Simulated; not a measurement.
Run report: YN, single-point calculation

- system: YN (2 atoms in the cell)
- method: DFT PBE, scalar-relativistic, plane waves, PAW, no spin polarisation

The structure was built on a prototype by a generator; it need not be a known phase. Figures and captions count atoms from 1; the log counts them from 0 in places.

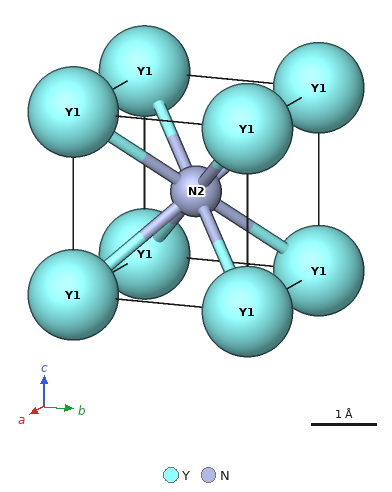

Figure 1. The structure as given in the input (ball-and-stick view of the cell of the calculation, seen slightly off an axis; atoms are numbered from 1 in the order of the input). An atom can appear more than once, as a periodic image.

Input
```yaml
crystal:
  lattice:
    - [2.9286207875, 0.0, 0.0]
    - [0.0, 2.9286207875, 0.0]
    - [0.0, 0.0, 2.9286207875]
  atoms:
    - { symbol: "Y", position: [0.0, 0.0, 0.0] }
    - { symbol: "N", position: [0.5, 0.5, 0.5] }
basis:
  ecutwfc: 420
  ecutrho_ratio: 4
kpoints:
  mp_grid: { grid: [12, 12, 12] }
hamiltonian:
  xc: pbe
scf:
  occupations: { method: gaussian, width: 0.05 }
output:
  forces: true
  stress: true
  eigenvalues: true
```

Machine: 2 threads of AMD EPYC (Zen 3), 32 GiB of memory available, shared host.

Launch command:
```bash
dft run input.yaml --threads 2 --pin off --max-ram 2662MiB --backend cpu --events-out ev --progress --plain --runs-dir out
```

What the program printed
```
Engine: dft, x86_64-unknown-linux-gnu
Pseudopotentials: kind: paw
Pseudopotential: Y, paw, valence charge 11, recommended cutoff 420 eV (normal), Y.paw
Pseudopotential: N, paw, valence charge 5, recommended cutoff 420 eV (normal), N.paw
Functional definition: PBE
  parameter kappa = 0.804
  parameter beta = 0.06672455060314922
  exchange = pbe_x(kappa = kappa, mu = beta*pi^2/3)
  correlation = pbe_c(beta = beta)
Crystal: 2 atoms, lattice volume = 25.118 Å³
Basis set: ecut = 420 eV, 461 PW (Γ), exchange–correlation on 40×40×40 points (8 copies of the dense FFT grid, shifted against one another)
Bands: 12, of which v1, the nominal top of the filled ones, is band 8 counted from 1 (7 counted from 0)
Symmetry: 48 space group operations
Space group: Pm-3m (ITA 221), of the structure as read, at distance tolerance 2.9e-5 Å
k-points: 84 of 1728
Non-local potential: Y, projectors of the file, l = 0: 3, l = 1: 2, l = 2: 2, l = 3: 1
Non-local potential: N, projectors of the file, l = 0: 2, l = 1: 2, l = 2: 1
PAW form: soft (Blöchl's): semilocal exchange-correlation on the pseudo side does not see the compensation charge
PAW one-centre angular grid: Y, 590 points (default); XC on 64 Gauss nodes
PAW one-centre angular grid: N, 110 points (default); XC on 64 Gauss nodes
Initial density: superposition of atomic densities (neutral atoms: chi_scale 0, normalization atom), corrected by the library's trained network
Initial wavefunctions: pseudopotential atomic-orbital guess
Functional: x = pbe(κ = 0.804, μ = 0.2195149727645171), c = pbe(β = 0.06672455060314922)
SCF iter   1: F=—  HF=-4234.159444 eV  |F-HF|=—  |Δ(HF+E_count)|=         —  Δρ=9.41e-3  dr2=3.30e-2  ethr=1.77e-3  ⟨swp⟩=5.2  Hψ=5262  notcnv=0
preconditioner: auto → none  [metal: Δε(μ)=0.071 eV  Ē_g=17.044 eV  σ=0.050 eV  W_gap=0.50  n_scr=6 (ndim 8)  ℏωp=27.7 eV  f_vac=0.000  D(μ)=0.35/eV (n_scr^D=0)  sad-step TF]
SCF iter   2: F=—  HF=-4234.156614 eV  |F-HF|=—  |Δ(HF+E_count)|=   2.83e-3  Δρ=6.16e-3  dr2=1.54e-2  ethr=2.06e-4  ⟨swp⟩=1.0  Hψ=1681  notcnv=0
SCF iter   3: F=—  HF=-4234.153671 eV  |F-HF|=—  |Δ(HF+E_count)|=   2.94e-3  Δρ=9.66e-4  dr2=3.78e-4  ethr=9.63e-5  ⟨swp⟩=2.2  Hψ=1434  notcnv=0
SCF iter   4: F=—  HF=-4234.153590 eV  |F-HF|=—  |Δ(HF+E_count)|=   8.12e-5  Δρ=1.70e-4  dr2=7.22e-6  ethr=2.36e-6  ⟨swp⟩=2.0  Hψ=1223  notcnv=0
SCF iter   5: F=—  HF=-4234.153562 eV  |F-HF|=—  |Δ(HF+E_count)|=   2.80e-5  Δρ=2.42e-5  dr2=1.73e-7  ethr=4.51e-8  ⟨swp⟩=2.2  Hψ=1321  notcnv=0
SCF iter   6: F=-4234.153561 eV  HF=-4234.153561 eV  |F-HF|=1.27e-9  |Δ(HF+E_count)|=   2.08e-8  Δρ=2.47e-6  dr2=1.57e-9  ethr=6.25e-10  ⟨swp⟩=4.3  Hψ=3256  notcnv=0
SCF 1 converged in 6 iterations: F = -4234.153561 eV  dr2 = 1.57e-9
  greatest PAW one-centre occupation: 0.993 electrons in one spin orbital (limit 2), on the Y atom at site 0 (counted from 0), in its partial waves of l = 0
SCF converged after 6 iterations
Free energy (F): -4234.153561 eV
Harris-Foulkes:  -4234.153561 eV  (|F-HF|=1.27e-9)
Internal energy: -4234.153160 eV  (E = F + TS)
E sigma→0 (E₀):  -4234.153361 eV
Entropy (-TS):   -0.000402 eV (-0.201 meV/atom)
Fermi energy:    15.159782 eV
--- Per-component energies (eV) ---
  E_band       = -12.907535
  E_kinetic    = 440.812594
  E_local      = -494.707080  (includes V_loc(G=0)·N_el)
  E_nonlocal   = 95.266529
  E_hartree    = 148.897697
  E_xc         = -236.866952
  E_vxc        = -280.127825  (∫ρ·V_xc dr)
  E_paw        = -2952.294945  (= ΣΔE_a)
  E_vpaw       = -71.947197  (= ΣTr[D̂ρ^β])
  E_aug_tail   = 0.000097  (compensation charges beyond the density's cutoff)
  E_ewald      = -1235.261099
  E_smearing   = -0.000402  (= −TS)
  E_closure    = -0.000000  (closes the sum)
  Σ components = -4234.153561   (vs F -4234.153561, Δ=0.00e0)
--- Forces (eV/Å), atoms counted from 1 ---
  atom   1  Y     -0.00000000    -0.00000000     0.00000000
  atom   2  N      0.00000000    -0.00000000    -0.00000000
  max |Σ_I F_I| component: 1.69e-29 eV/Å
--- Stress (GPa, compression-positive) ---
       11.671537       0.000000       0.000000
        0.000000      11.671537       0.000000
        0.000000       0.000000      11.671537
  P = ⅓ Tr σ = 11.6715 GPa (116.715 kbar)
--- Band table (eV; the first three rows and the last of 84) ---
  k-point 0: bands = ["-27.0883", "-6.2538", "-6.2538", "-6.2538", "1.2625", "14.3953", "14.3953", "15.2240", "15.2240", "15.2240", "20.9236", "22.5450"]
  k-point 1: bands = ["-27.0731", "-6.4119", "-6.2406", "-6.2406", "1.3966", "13.9992", "14.4601", "15.1253", "15.1253", "15.5770", "21.2770", "22.5447"]
  k-point 2: bands = ["-27.0313", "-6.8188", "-6.2042", "-6.2042", "1.7517", "13.0842", "14.6451", "14.8592", "14.8592", "16.5501", "22.1155", "22.5696"]
  k-point 83: bands = ["-26.4310", "-7.4104", "-7.4104", "-7.4104", "3.5933", "10.0381", "10.0381", "10.0381", "23.4930", "23.4930", "23.4930", "25.3692"]
```

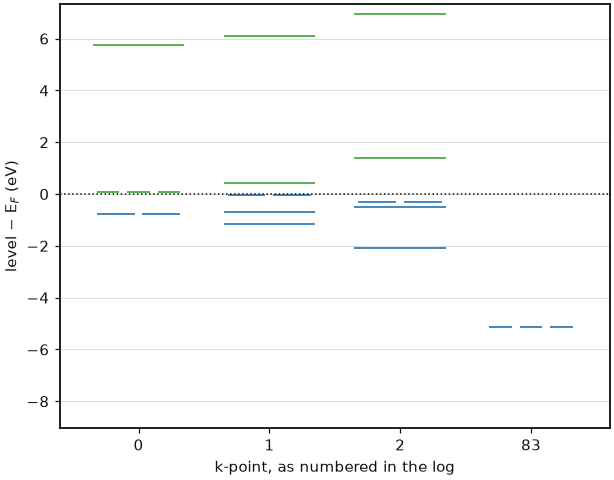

Figure 2. Kohn–Sham levels near the Fermi level (dotted) at the few k-points that the log prints; levels within 0.02 eV of each other stand side by side. The system is metallic on the full mesh.

Summary

| quantity | value |
| --- | --- |
| outcome | converged |
| space group (tolerance 0.01 Å) | Pm-3m (221) |
| electrons treated | 16 |
| free energy | −4234.1536 eV |
| Fermi energy | 15.160 eV |
| gap on the k-point mesh | none (metallic) |
| pressure | 11.67 GPa |
| largest force (length of the vector) | under 0.001 eV/Å |
| wall time | 1.7 s (CPU time 2.9 s) |
| peak memory | 0.36 GiB |

Remarks

The cell is under a pressure of 11.7 GPa at this level, so it is not at its equilibrium volume.
